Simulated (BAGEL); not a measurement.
# UHF/3-21G (density fitting with qzvpp-jkfit) run of CH5GeS (SMILES [CH3][GeH][SH])

Aim: the vertical ionisation energy of CH5GeS at UHF/3-21G (density fitting with qzvpp-jkfit), from 2 runs. 

The results are computed with BAGEL 1.2.2.

### Step 1. Starting point

CH5GeS: 8 atoms, total charge 0, spin state doublet. As SMILES, `[CH3][GeH][SH]`. The coordinates come from a PBE0-D4/def2-TZVP relaxation. This is one conformer, not always the lowest.

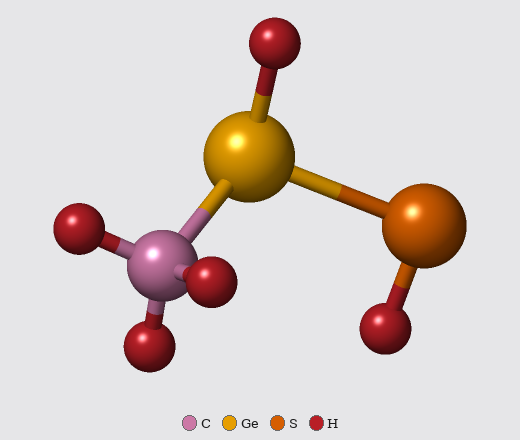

Viewed from a chosen angle; carbon pink, germanium amber, sulfur orange, hydrogen red.

### Step 2. A single-point energy at UHF/3-21G (density fitting with qzvpp-jkfit)

job.json

```json
{ "bagel" : [

{
  "title" : "molecule",
  "basis" : "3-21g",
  "df_basis" : "qzvpp-jkfit",
  "angstrom" : true,
  "geometry" : [
    { "atom" : "C", "xyz" : [   -0.733300,    0.635200,   -0.565800 ] },
    { "atom" : "Ge", "xyz" : [    0.934600,   -0.393300,   -0.399900 ] },
    { "atom" : "S", "xyz" : [    1.033800,   -1.391600,    1.591200 ] },
    { "atom" : "H", "xyz" : [   -0.786300,    1.357800,    0.251000 ] },
    { "atom" : "H", "xyz" : [   -1.594800,   -0.030400,   -0.515000 ] },
    { "atom" : "H", "xyz" : [   -0.745800,    1.162700,   -1.520400 ] },
    { "atom" : "H", "xyz" : [    2.173100,    0.541200,   -0.392200 ] },
    { "atom" : "H", "xyz" : [   -0.189100,   -1.938700,    1.495000 ] }
  ]
},
{
  "title" : "uhf",
  "nopen" : 1
},
{
  "title" : "print",
  "file" : "orbitals.molden",
  "orbitals" : true
}

]}
```

Run with:

```
$ BAGEL_NUM_THREADS=1 BAGEL job.json > job.out
```

Standard output:

```text
* using 1 threads per process

  ===============================================================
  ===============================================================

  *** Geometry ***

  { "atom" : "C", "xyz" : [     -1.385736,      1.200354,     -1.069207 ] },
  { "atom" : "Ge", "xyz" : [      1.766138,     -0.743229,     -0.755701 ] },
  { "atom" : "S", "xyz" : [      1.953599,     -2.629743,      3.006932 ] },
  { "atom" : "H", "xyz" : [     -1.485892,      2.565870,      0.474321 ] },
  { "atom" : "H", "xyz" : [     -3.013735,     -0.057448,     -0.973209 ] },
  { "atom" : "H", "xyz" : [     -1.409358,      2.197185,     -2.873140 ] },
  { "atom" : "H", "xyz" : [      4.106564,      1.022720,     -0.741151 ] },
  { "atom" : "H", "xyz" : [     -0.357347,     -3.663612,      2.825141 ] },

  Number of auxiliary basis functions:      559

  Since a DF basis is specified, we compute 2- and 3-index integrals:
    o Being stored without compression. Storage requirement is 0.013 GB

  Number of basis functions:       54
  Number of electrons      :       59

    * METHOD: MOLECULE                             0.19

  *** Open-shell HF ***

  === Nuclear Repulsion ===
   253.5363807056

      * DIIS with orbital gradients will be used.

  === UHF iteration (3-21g) ===
      0      -2501.38837006          0.02626660           0.10
      1      -2501.44661330          0.00862281           0.09
      2      -2501.45338947          0.00380165           0.09
      3      -2501.45461627          0.00077196           0.09
      4      -2501.45489564          0.00022609           0.09
      5      -2501.45494151          0.00010373           0.10
      6      -2501.45495866          0.00002566           0.10
      7      -2501.45496270          0.00001125           0.09
      8      -2501.45496407          0.00000405           0.09
      9      -2501.45496423          0.00000167           0.09
     10      -2501.45496426          0.00000048           0.09
     11      -2501.45496426          0.00000016           0.09
     12      -2501.45496426          0.00000008           0.09
     13      -2501.45496426          0.00000004           0.08
     14      -2501.45496426          0.00000002           0.08
     15      -2501.45496426          0.00000001           0.09
     16      -2501.45496426          0.00000001           0.09
    * SCF iteration converged.

    * S^2 (UHF) is 0.7527

    * Permanent dipole moment:
           (    0.721481,    -0.320081,     0.958315) a.u.

    * METHOD: UHF                                  1.65

    * METHOD: PRINT                                0.00

  ===============================================================
```

It took 2.2 s on 1 thread of Intel Xeon 6975P-C (Granite Rapids), shared host; peak memory 0.098 GiB.

### Step 3. The singlet cation, same level

job.json

```json
{ "bagel" : [

{
  "title" : "molecule",
  "basis" : "3-21g",
  "df_basis" : "qzvpp-jkfit",
  "angstrom" : "true",
  "geometry" : [
    { "atom" : "C", "xyz" : [      -0.733300,       0.635200,      -0.565800 ] },
    { "atom" : "Ge", "xyz" : [       0.934600,      -0.393300,      -0.399900 ] },
    { "atom" : "S", "xyz" : [       1.033800,      -1.391600,       1.591200 ] },
    { "atom" : "H", "xyz" : [      -0.786300,       1.357800,       0.251000 ] },
    { "atom" : "H", "xyz" : [      -1.594800,      -0.030400,      -0.515000 ] },
    { "atom" : "H", "xyz" : [      -0.745800,       1.162700,      -1.520400 ] },
    { "atom" : "H", "xyz" : [       2.173100,       0.541200,      -0.392200 ] },
    { "atom" : "H", "xyz" : [      -0.189100,      -1.938700,       1.495000 ] }
  ]
},

{
  "title" : "hf",
  "charge" : 1
},

{
  "title" : "print",
  "file" : "orbitals.molden",
  "orbitals" : "true"
}

]}
```

Run with:

```
$ BAGEL_NUM_THREADS=1 BAGEL job.json > job.out
```

Standard output:

```text
* using 1 threads per process

  ===============================================================
  ===============================================================

  *** Geometry ***

  { "atom" : "C", "xyz" : [     -1.385736,      1.200354,     -1.069207 ] },
  { "atom" : "Ge", "xyz" : [      1.766138,     -0.743229,     -0.755701 ] },
  { "atom" : "S", "xyz" : [      1.953599,     -2.629743,      3.006932 ] },
  { "atom" : "H", "xyz" : [     -1.485892,      2.565870,      0.474321 ] },
  { "atom" : "H", "xyz" : [     -3.013735,     -0.057448,     -0.973209 ] },
  { "atom" : "H", "xyz" : [     -1.409358,      2.197185,     -2.873140 ] },
  { "atom" : "H", "xyz" : [      4.106564,      1.022720,     -0.741151 ] },
  { "atom" : "H", "xyz" : [     -0.357347,     -3.663612,      2.825141 ] },

  Number of auxiliary basis functions:      559

  Since a DF basis is specified, we compute 2- and 3-index integrals:
    o Being stored without compression. Storage requirement is 0.013 GB

  Number of basis functions:       54
  Number of electrons      :       59

    * METHOD: MOLECULE                             0.19

  *** RHF ***

  === Nuclear Repulsion ===
   253.5363807056

      * DIIS with orbital gradients will be used.

  === RHF iteration (3-21g) ===
      0      -2501.07637651          0.01394083           0.04
      1      -2501.15670912          0.00550108           0.04
      2      -2501.16847371          0.00132086           0.04
      3      -2501.16951205          0.00034932           0.04
      4      -2501.16960736          0.00016434           0.04
      5      -2501.16962788          0.00004857           0.04
      6      -2501.16963059          0.00001486           0.04
      7      -2501.16963085          0.00000482           0.05
      8      -2501.16963088          0.00000175           0.05
      9      -2501.16963088          0.00000077           0.05
     10      -2501.16963088          0.00000034           0.04
     11      -2501.16963088          0.00000013           0.04
     12      -2501.16963088          0.00000005           0.04
     13      -2501.16963088          0.00000002           0.04
     14      -2501.16963088          0.00000001           0.04
    * SCF iteration converged.

    * Permanent dipole moment:
           (    0.666755,    -0.138381,     1.295764) a.u.

    * METHOD: HF                                   0.77

    * METHOD: PRINT                                0.00

  ===============================================================
```

Wall time 1.3 s (1 thread of Intel Xeon 6975P-C (Granite Rapids), shared host); peak memory 0.1 GiB.

### Step 4. Outcome

At UHF/3-21G (density fitting with qzvpp-jkfit):

| quantity | value |
| --- | --- |
| doublet CH5GeS: total energy | -2501.45496 Eh |
| doublet CH5GeS: dipole moment | 3.16 D |
| doublet CH5GeS: ⟨S²⟩ | 0.753 |
| singlet cation: total energy | -2501.16963 Eh |
| singlet cation: HOMO energy | -16.28 eV |
| singlet cation: LUMO energy | -6.98 eV |
| singlet cation: HOMO–LUMO gap | 9.31 eV |
| vertical ionisation energy (to the singlet cation) | 7.764 eV |

Removing an electron at fixed nuclei costs 7.76 eV (179 kcal/mol). Only the singlet of the ionised species was computed; a triplet could lie lower.
